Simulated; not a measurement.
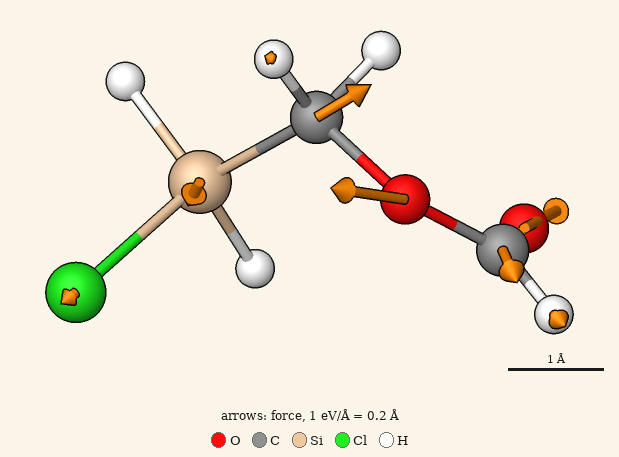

Starting geometry of C$_{2}$H$_{5}$ClO$_{2}$Si with the computed forces as orange arrows. Style: ball-and-stick. Shown at a tilt.

The run prepares the start of a later molecular dynamics calculation, from a guessed geometry.

Theory: UKS PBE/STO-3G.

The input:
```yaml
crystal:
  periodic: [false, false, false]
  atoms:
    - { symbol: O, position_ang: [-1.7102, 1.3102, -0.4327] }
    - { symbol: C, position_ang: [-1.5716, 1.0284, 0.7151] }
    - { symbol: O, position_ang: [-0.8537, -0.0178, 1.1259] }
    - { symbol: C, position_ang: [-0.1486, -0.812, 0.0868] }
    - { symbol: Si, position_ang: [1.3632, -0.228, -0.7189] }
    - { symbol: Cl, position_ang: [2.8175, -0.0399, 0.7352] }
    - { symbol: H, position_ang: [-1.9525, 1.5613, 1.5943] }
    - { symbol: H, position_ang: [-0.9386, -1.0017, -0.6885] }
    - { symbol: H, position_ang: [-0.0145, -1.7789, 0.5931] }
    - { symbol: H, position_ang: [1.2259, 1.1196, -1.3054] }
    - { symbol: H, position_ang: [1.8485, -1.1981, -1.6842] }
magnetization:
  spin_polarized: true
basis:
  gaussian: { orbitals: STO-3G }
hamiltonian:
  xc: pbe
relax:
  f_tol: 0.02
  max_steps: 40
```

Command:
```bash
dft run input.yaml --threads 1 --pin off --max-ram 2048MiB --backend cpu --events-out ev --progress --plain --runs-dir out
```

What follows when this structure is relaxed?

It isn't relaxed: the largest force vector, on O1, is 7.73 eV/Å. The final displacements have little in common with the starting forces (cosine between the two patterns −0.09). The energy falls by 0.858 eV in 18 accepted moves (20 points after the start). Largest force component: 7.3 eV/Å at the start, 0.0053 eV/Å at the end. The line search rejected the trial steps at points 2, 11 of the run, counted from 0. O1 moves most after the best rigid fit: 0.96 Å. Largest moves by element: O 0.96 Å, Cl 0.49 Å, H 0.37 Å, C 0.23 Å, Si 0.18 Å. Among the contacts that change: C2–O3 1.334 → 1.440 Å, C4–Si5 1.810 → 1.899 Å, O1–C2 1.190 → 1.260 Å, Si5–Cl6 2.065 → 2.112 Å. Among the angles between lasting bonds that change: O3–C4–Si5 122.4° → 112.2°, C2–O3–C4 117.3° → 108.5°, O3–C4–H9 101.9° → 107.7°. Among other motions, groups turn about O3–C4 by about 45°.

Limits of the set-up: STO-3G is a minimal basis, so the numbers are rough.

The PBE/STO-3G relaxation behind this (11 atoms in its input) took 3.4 min (wall time) on one thread of Intel Xeon at 2.5 GHz (Skylake/Cascade Lake), with a peak memory of 0.19 GiB. The host was shared with other jobs. The program was a development build.
